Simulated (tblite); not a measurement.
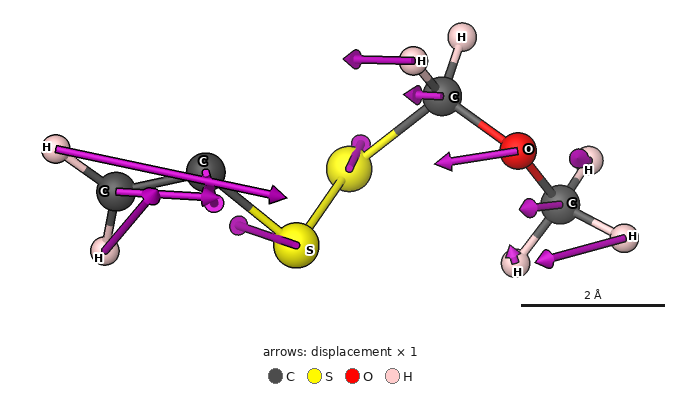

This is a relaxation of C₄H₇OS₂ (multiplicity 2). The starting structure is drawn; purple arrows show the displacements, at their true length. The two geometries are superimposed by the best rigid fit.

The picture is a ball-and-stick view, seen at a tilt.

All numbers below come from GFN2-xTB geometry optimisation, gas phase in tblite. 

Describe the change and its energy.

An H atom moves most after the best rigid fit: 3.37 Å. Largest moves by element: H 3.37 Å, S 2.46 Å, C 1.51 Å, O 1.21 Å. Near-neighbour distances that change, for instance: C–S 1.758 → 1.584 Å, S–S 2.154 → 2.307 Å, C–C 1.353 → 1.299 Å, C–H 1.127 → 1.087 Å. Bond angles that change, for instance: C–C–S 116.3° → 169.1°, S–C–H 111.4° → 104.2°, C–S–S 104.5° → 110.4°. Among other motions, groups turn about S–S by about 85°. Over 257 geometry steps the energy falls by 73.1 kJ/mol. The run took 3 s on 1 thread of Arm Neoverse N1, with other jobs on the host.
